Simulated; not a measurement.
The Po⁷²⁺ ion in the configuration [Ne] 3s2. Level of theory: Dirac Kohn-Sham, PBE, spin-unpolarised, spherical densities, finite nucleus. Computed with the in-house radial solver.

```
Z 84
configuration [Ne] 3s2 3p0 4s0 3d0
relativity Dirac
functional pbe,pbe
spin unpolarised
j_filling energy
nucleus finite rms 5.5628 fm
c 137.035999084
```

Wanted: the electron density ρ(r) on a logarithmic scale.

The density falls from 1.5×10⁶ electrons/bohr³ at the inner end (r = 0.00060 bohr) to 0.001 at r = 0.453 bohr, a common measure of the size of an atom or ion. The highest occupied orbital, 3s (⟨r⟩ = 0.155 bohr, −9514 eV), is also the most diffuse and sets the fall-off far out: over the last part drawn ln ρ falls by 44 per bohr, against 2√(−2ε) = 53 for the pure exponential. The steps in the slope mark the shells; the radial density has its minima at 0.022 bohr.

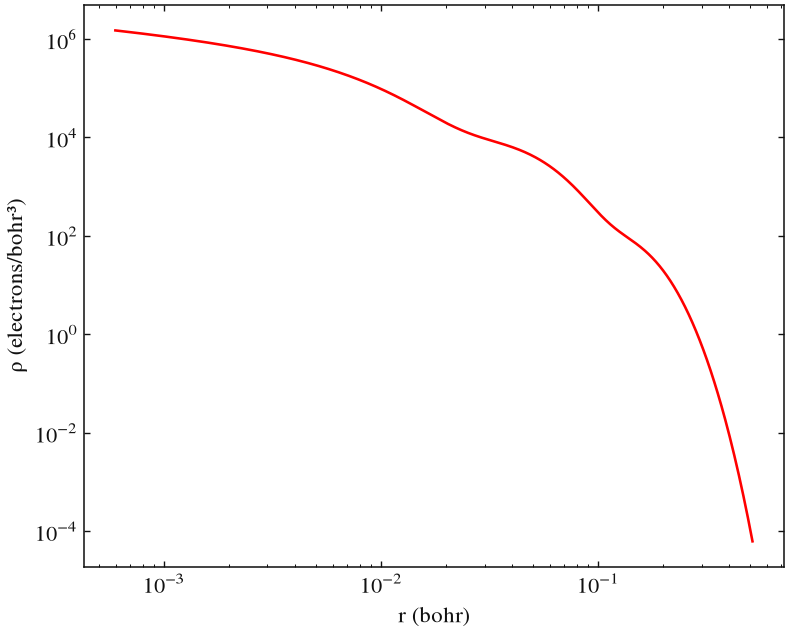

Timing: the run behind this took 0.05 s of wall time on one thread (processor not recorded).
